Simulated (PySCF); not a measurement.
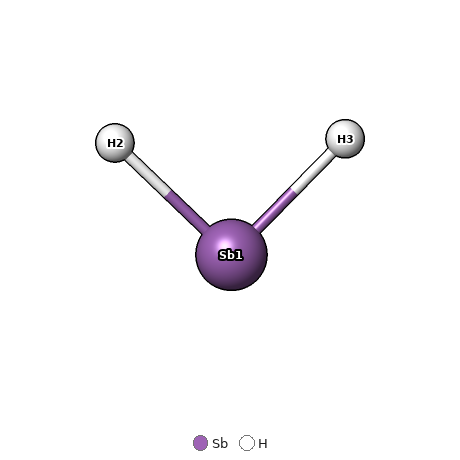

Rigid scan of SbH₂, doublet, from a minimum of the shape that electron-pair counting expects: all bonds to atom 1 scaled (atom 1 is the central atom). PBE0/def2-TZVP (ECP) in PySCF 2.14.0, unrestricted determinant, no spin-orbit coupling; energies counted from the minimum. Splines pass through the computed points, which are marked.

**What does it cost to go to either end of the scan?**

77.4 kJ/mol at 0.88 and 233.0 kJ/mol at 1.35.

**What values does the calculation give?**

In kJ/mol:
```
scale of the bond length   PBE0
                    0.88   77.4
                    0.92   31.0
                    0.96    7.0
                    1.00    0.0
                    1.04    5.8
                    1.08   21.1
                    1.14   56.7
                    1.22  118.5
                    1.35  233.0
```

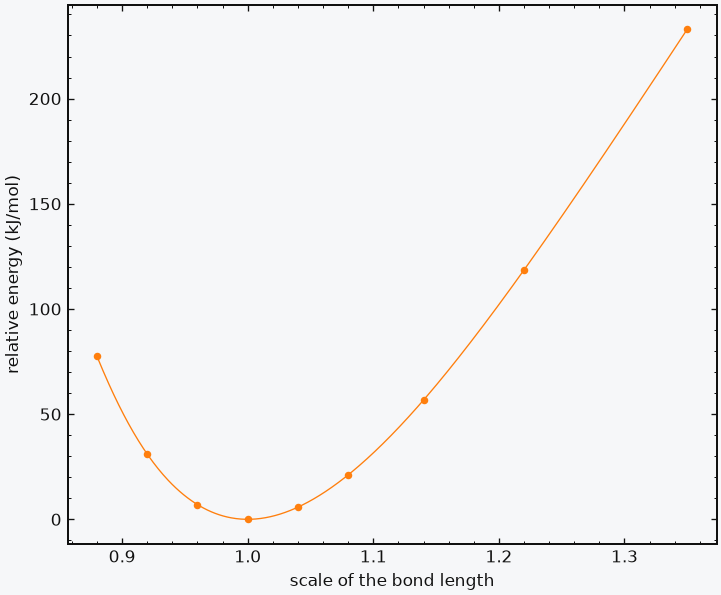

Known limits of this run: spin-orbit coupling is left out, and with Sb it can shift these values.

One of the runs behind this, made with PySCF (3 atoms in its input), took 13 s (wall time) on 4 threads (processor not recorded).
